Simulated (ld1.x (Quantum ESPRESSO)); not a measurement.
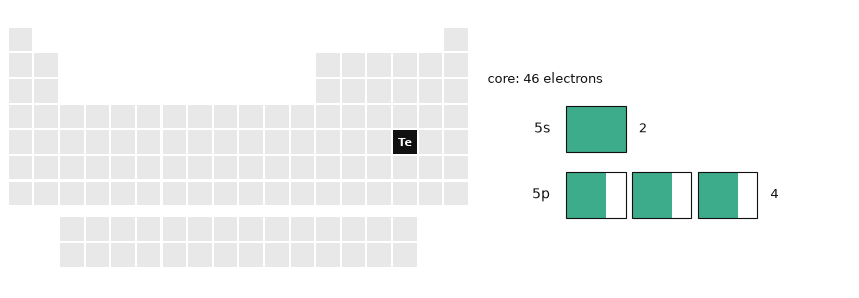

**Figure 1.** Left, the place of tellurium in the periodic table; right, the valence shells of the reference configuration: a box for each of the 2l + 1 orbitals, shaded by the share of the shell that is filled, with the electron count at the right.

## Pseudopotential generation for Te

- system: tellurium (Te, Z = 52), core [Kr] 4d10, reference valence 5s2 5p4, valence charge 6.
- method: PAW potential, PBE, scalar-relativistic, made with ld1.x (Quantum ESPRESSO) 7.5

Input file:
```
 &input
   title='Te', zed=52., rel=1, dft='PBE', iswitch=3,
   config='[Kr] 4d10 5s2 5p4',
   nld=2, rlderiv=2.05, eminld=-3.0, emaxld=5.0, deld=0.02
 /
 &inputp
   pseudotype=3, lpaw=.true., tm=.true., lloc=-1, rcloc=1.80,
   nlcc=.true., new_core_ps=.true., rcore=0.60,
   which_augfun='BESSEL', rmatch_augfun=0.55,
   file_pseudopw='Te.UPF', file_wfcaegen='ae.wfc', file_wfcncgen='nc.wfc', file_beta='beta', file_chi='chi', file_wfcusgen='us.wfc'
 /
4
5S  1  0   2.00   0.00  1.65  1.90  0.0
5S  1  0   0.00  -0.35  1.65  1.90  0.0
5P  2  1   4.00   0.00  0.65  0.80  0.0
5P  2  1   0.00   0.15  0.65  0.80  0.0
 &test
   configts(1)='5s2 5p4'
 /
```

Hardware: 1 CPU thread, shared host.

Launched with:
```bash
ld1.x < Te.in > Te.out
```

Output:
```
     Program LD1 v.7.5
     --------------------------- All-electron run ----------------------------

     Te
     scalar relativistic calculation

     atomic number is 52.00
     dft =PBE   lsd =0 sic =0 latt =0  beta=0.20 tr2=1.0E-14
     Exchange-correlation= PBE
                           (   1   4   3   4   0   0   0)
     mesh =1245 r(mesh) =  99.36066 a.u. xmin = -7.00 dx = 0.01250
     1 Ry =  13.60569312 eV, c = 137.03599908

     n l     nl                  e(Ry)          e(Ha)          e(eV)
     1 0     1S 1( 2.00)     -2324.7109     -1162.3555    -31629.3034
     2 0     2S 1( 2.00)      -356.4935      -178.2468     -4850.3414
     2 1     2P 1( 6.00)      -320.0125      -160.0062     -4353.9918
     3 0     3S 1( 2.00)       -70.9437       -35.4718      -965.2379
     3 1     3P 1( 6.00)       -59.0864       -29.5432      -803.9118
     4 0     4S 1( 2.00)       -12.0823        -6.0411      -164.3877
     4 1     4P 1( 6.00)        -8.4089        -4.2045      -114.4091
     3 2     3D 1(10.00)       -41.1631       -20.5816      -560.0531
     4 2     4D 1(10.00)        -3.0615        -1.5307       -41.6533
     5 0     5S 1( 2.00)        -1.1104        -0.5552       -15.1083
     5 1     5P 1( 4.00)        -0.4375        -0.2188        -5.9531

     final scf error:  2.9E-15 reached in  25 iterations

     Etot =  -13588.969734 Ry,   -6794.484867 Ha, -184887.352059 eV

     Ekin =   14238.138353 Ry,    7119.069177 Ha,  193719.741078 eV
     Encl =  -32872.472217 Ry,  -16436.236108 Ha, -447252.769178 eV
     Eh   =    5396.402958 Ry,    2698.201479 Ha,   73421.802621 eV
     Exc  =    -351.038829 Ry,    -175.519414 Ha,   -4776.126579 eV

     normalization and overlap integrals

     s(1S/1S) =  1.000000  <r> =   0.0278  <r2> =    0.0010  r(max) =   0.0178
     s(2S/2S) =  1.000000  <r> =   0.1198  <r2> =    0.0169  r(max) =   0.1014
     s(2P/2P) =  1.000000  <r> =   0.1048  <r2> =    0.0134  r(max) =   0.0810
     s(3S/3S) =  1.000000  <r> =   0.3221  <r2> =    0.1186  r(max) =   0.2934
     s(3P/3P) =  1.000000  <r> =   0.3202  <r2> =    0.1189  r(max) =   0.2861
     s(4S/4S) =  1.000000  <r> =   0.7646  <r2> =    0.6608  r(max) =   0.7038
     s(4P/4P) =  1.000000  <r> =   0.8211  <r2> =    0.7688  r(max) =   0.7399
     s(3D/3D) =  1.000000  <r> =   0.2968  <r2> =    0.1043  r(max) =   0.2372
     s(4D/4D) =  1.000000  <r> =   0.9718  <r2> =    1.1108  r(max) =   0.8076
     s(5S/5S) =  1.000000  <r> =   2.0856  <r2> =    4.9430  r(max) =   1.7972
     s(5P/5P) =  1.000000  <r> =   2.6718  <r2> =    8.2888  r(max) =   2.1679

     ------------------------ End of All-electron run ------------------------

     --------------------- Generating PAW atomic setup --------------------

      Generating local potential from pseudized AE potential:
      Matching radius rcloc =   1.8000

      Local pseudo, rcloc= 1.820 Estimated cut-off energy=     7.49 Ry

      Computing core charge for nlcc:

       r > 0.61 : true rho core
      Core charge pseudized with two Bessel functions
      Integrated core pseudo-charge :  22.69
      Wfc-us  5S rcutus= 1.913  Estimated cut-off energy=    12.47 Ry
      Wfc-us  5S rcutus= 1.913  Estimated cut-off energy=    13.70 Ry
      Wfc-us  5P rcutus= 0.798  Estimated cut-off energy=   136.67 Ry
      Wfc-us  5P rcutus= 0.798  Estimated cut-off energy=   138.14 Ry

     Required augmentation: BESSEL   radius:    0.550000
     Suggested rho cutoff for augmentation: 176.88 Ry

 %%%%%%%%%%%%%%%%%%%%%%%%%%%%%%%%%%%%%%%%%%%%%%%%%%%%%%%%%%%%%%%%%%%%%%%%%%%%%%
     Error in routine new_paw_hamiltonian (1):
     negative rho
 %%%%%%%%%%%%%%%%%%%%%%%%%%%%%%%%%%%%%%%%%%%%%%%%%%%%%%%%%%%%%%%%%%%%%%%%%%%%%%

     stopping ...
```

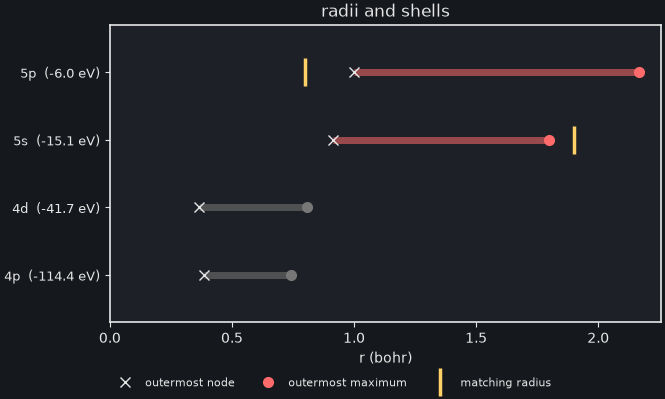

**Figure 2.** Outer shells of the all-electron reference atom: each bar runs from the outermost node (or the nucleus) to the outermost maximum of u(r); the tick is the radius chosen for the pseudo-wave. Shells without a tick have no pseudo-wave of their own. Levels, nodes and maxima are from ld1.x, scalar-relativistic.

- Radii against the shells: 5s: 1.90 bohr, outside the maximum; 5p: 0.80 bohr, inside the outermost node.

What the run reported:

| quantity | value |
| --- | --- |
| outcome | ended with an error |

What went wrong:

The generator stopped with the message “new_paw_hamiltonian: negative rho”. In words: the spherical valence density built from the smooth waves and the augmentation charge turned negative at some radius. The 5p radius (0.800 bohr) lies inside the outermost all-electron node (0.999 bohr).

Run time: the run behind this lasted 0.1 s of wall time on one thread (processor not recorded).
